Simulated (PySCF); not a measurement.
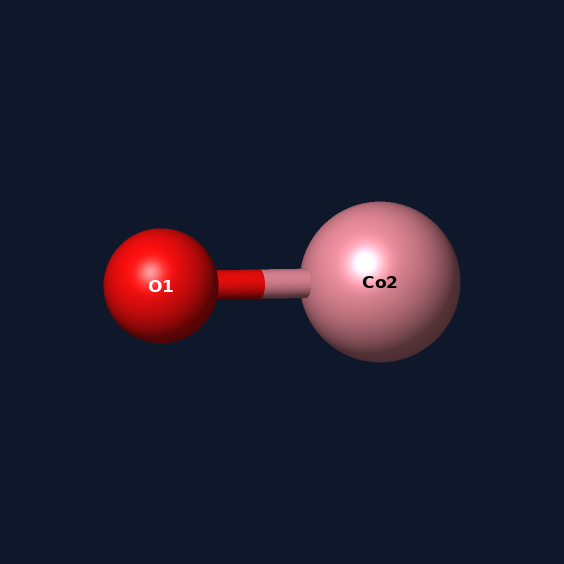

Charge 0, quartet. Computed geometry: PBE0-D3(BJ)/def2-SVP optimisation. No frequency run is at hand to confirm it as a minimum. Other spin states may lie lower. Level of theory: UKS PBE, IGLO-III on O, def2-TZVP-core on Co, non-relativistic (PySCF 2.14.0).

Give the isotropic hyperfine couplings (Fermi-contact term alone) of O1, Co2.

```
atom  isotope  a_iso (MHz)
  O1      17O         −5.1
 Co2     59Co         64.0
```

The run warned: orbitally degenerate or nearly so: second-order g, spin-orbit hyperfine and D do not apply.

Time and hardware: the PySCF run behind this (2 atoms in its input) needed 52 s of wall time on one thread of Arm Neoverse N1, with a peak memory of 0.44 GiB. The host was shared with other jobs, which can slow a run.
